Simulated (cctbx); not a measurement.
# What bonding does to the structure factors of HfB₂

HfB₂, hexagonal, space group P6/mmm (No. 191), with a = 3.147 Å and c = 3.496 Å. Static structure factors of the conventional cell, from a density by PBE in GPAW (a 550 eV cutoff and 9 × 9 × 7 k-points), are set against those of free spherical atoms at the same places. The geometry is the one relaxed with PBE.

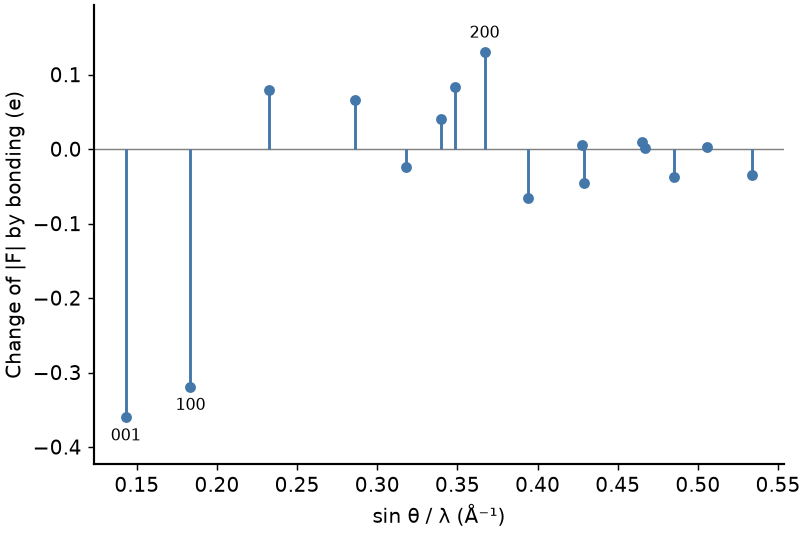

Among the reflections shown the largest change is on 001: |F| goes from 57.95 to 57.59 e, a change of −0.6 %. Past 0.34 Å⁻¹ no reflection shown changes by more than 0.13 e. The outer electrons, which bonding moves, are spread out in space, so they scatter to low angles; the compact cores rule the rest.

| reflection | d (Å) | free atoms (e) | crystal (e) | change (e) |
| --- | --- | --- | --- | --- |
| 001 | 3.496 | 57.95 | 57.59 | −0.360 |
| 100 | 2.726 | 59.05 | 58.73 | −0.319 |
| 101 | 2.150 | 60.93 | 61.01 | 0.079 |
| 002 | 1.748 | 58.99 | 59.06 | 0.066 |
| 110 | 1.574 | 56.61 | 56.58 | −0.024 |
| 102 | 1.471 | 49.52 | 49.56 | 0.041 |
| 111 | 1.435 | 47.19 | 47.28 | 0.083 |
| 200 | 1.363 | 47.89 | 48.02 | 0.130 |

Values given without a source come from calculations.

Measured cost of this study's runs, whether or not they are used above (HfB2), on shared hosts:

| program | run | level | atoms | k-mesh | cutoff | hardware | wall time |
| --- | --- | --- | --- | --- | --- | --- | --- |
| GPAW | SCF and density | PBE | 3 | 9×9×7 | 550 eV | 4 MPI ranks of Arm Neoverse V1 | 7.7 s |
| cctbx | structure factors | – | – | – | – | 1 thread of Arm Neoverse V1 | 0.32 s |

Each time is that of one step. Some steps read the files of earlier runs, which need not all be listed here.
